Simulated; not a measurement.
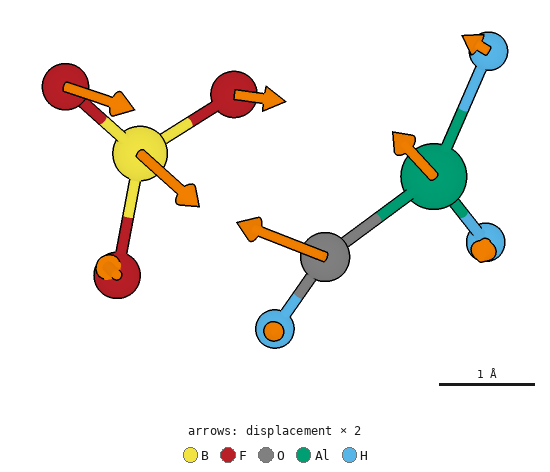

This is a relaxation of AlBH$_{3}$OF$_{3}$. The starting structure is drawn; orange arrows show the displacements, 2 times their true length. The two geometries are superimposed by the best rigid fit.

A ball-and-stick model, seen face on.

The run was meant to prepare an end point of a later path (reaction) calculation, from a guessed geometry; whether the relaxed structure still is that end point isn't judged here.

All numbers below come from RKS BLYP-D4/def2-SVP. (no spin polarisation; force threshold 0.03 eV/Å; at most 50 steps)

Question: What happened in the run?

Answer: The energy falls by 24.2 kcal/mol in 10 accepted moves (11 points after the start). Largest force component: 0.77 eV/Å at the start, 0.014 eV/Å at the end. The line search rejected the trial step at point 10 of the run, counted from 0. The atom that moves furthest after the best rigid fit is the O atom (0.57 Å). By element the largest moves are O 0.57 Å, B 0.51 Å, F 0.44 Å, Al 0.39 Å, H 0.20 Å. Some distances before and after: B–O 2.596 → 1.531 Å, Al–F 2.483 → 1.868 Å, Al–B 3.116 → 2.578 Å, B–F 1.357 → 1.600 Å. New bonds form, among them: Al–F (2.48 → 1.87 Å), B–O (2.60 → 1.53 Å). Bond angles that change, for instance: F–B–F 119.8° → 107.3°, O–Al–H 119.9° → 109.2°, F–B–F 119.0° → 108.6°. Among other motions, torsion angles change about Al–O by about 45°. The run took 27 s on 2 threads of Intel(R) Xeon(R) Platinum 8259CL CPU @ 2.50GHz (Skylake/Cascade Lake) (shared host), peak memory 0.17 GiB.
